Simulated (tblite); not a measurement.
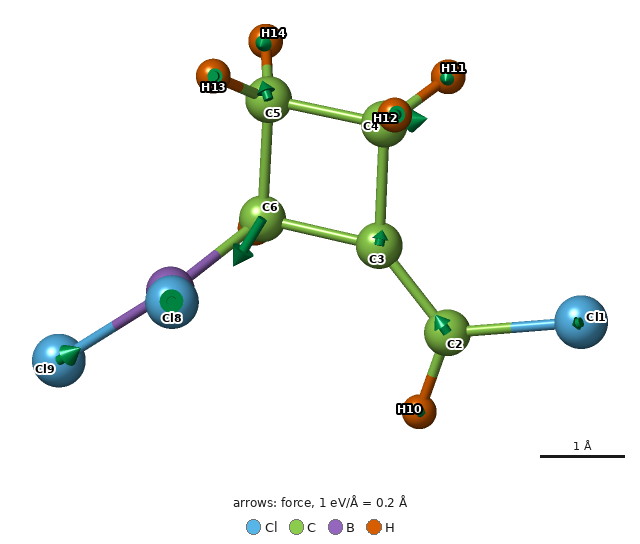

Starting geometry of C₅H₆BCl₃ with the computed forces as green arrows. A ball-and-stick model, seen face on.

Method: GFN2-xTB geometry optimisation, gas phase (tblite). 

**What follows when this structure is relaxed?**

It isn't relaxed: the largest force vector, on a C atom, is 3.53 eV/Å. The final displacements have little in common with the starting forces (cosine between the two patterns 0.26). A Cl atom moves most after the best rigid fit: 1.32 Å. Largest moves by element: Cl 1.32 Å, H 0.23 Å, C 0.20 Å, B 0.04 Å. Among the contacts that change: B–Cl 1.855 → 1.713 Å, B–Cl 1.842 → 1.720 Å, C–C 1.490 → 1.539 Å, C–C 1.501 → 1.549 Å. Bond angles that change, for instance: C–C–C 85.2° → 92.9°, C–C–C 93.9° → 87.7°, C–C–B 114.2° → 119.4°. Among other motions, torsion angles change about B–C by about 50°. The energy falls by 74.0 kJ/mol in 98 geometry steps.

The GFN2-xTB geometry optimisation behind this (15 atoms in its input) took 1.5 s of wall time on one thread of Arm Neoverse N1, with a peak memory of 0.18 GiB. The host was shared with other jobs.
